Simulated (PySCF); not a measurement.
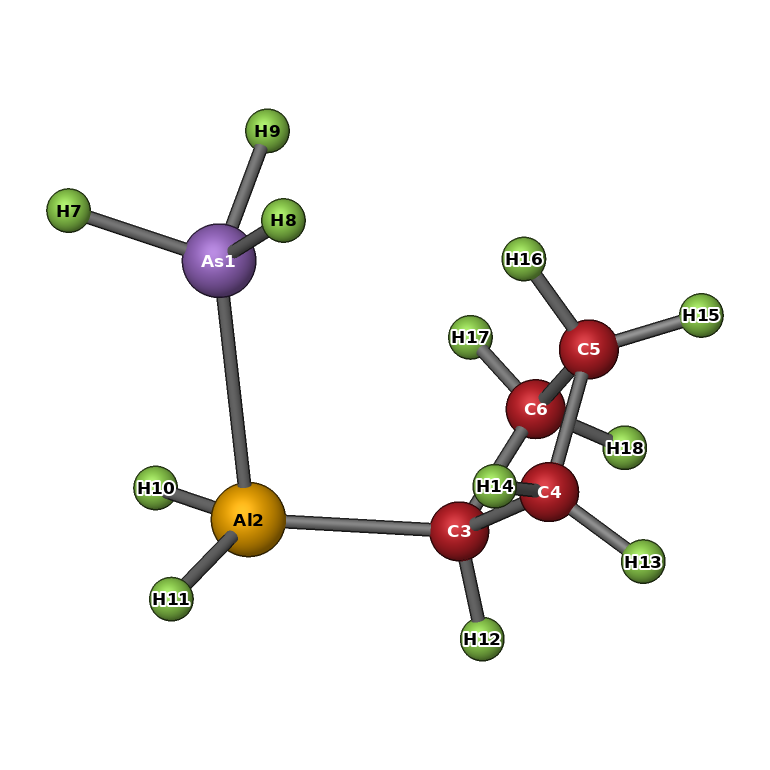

The questions are on isotropic NMR shieldings of the C atoms. The computed structure is the end point of a PBE0-D3(BJ)/def2-SVP optimisation. No frequency run is at hand to confirm it as a minimum. Properties computed with GIAO mPW1PW91/pcSseg-1 NMR shielding, non-relativistic, gas phase (PySCF 2.14.0).

Question: Which C atom is the most shielded (lowest chemical shift)?

Answer: C3 (170.2 ppm).

Question: Which C atom is the least shielded (highest chemical shift)?

Answer: C4, C6 (157.6 to 157.7 ppm).

Question: How wide is the range of C shifts?

Answer: 12.6 ppm.

Give the isotropic NMR shieldings of the C atoms atom by atom.

```tsv
atom	σ (ppm)
C3	170.2
C4	157.7
C5	158.8
C6	157.6
```

Timing: the mPW1PW91/pcSseg-1 NMR shielding run behind this (18 atoms in its input) needed 27 s (wall time) on one thread (processor not recorded).
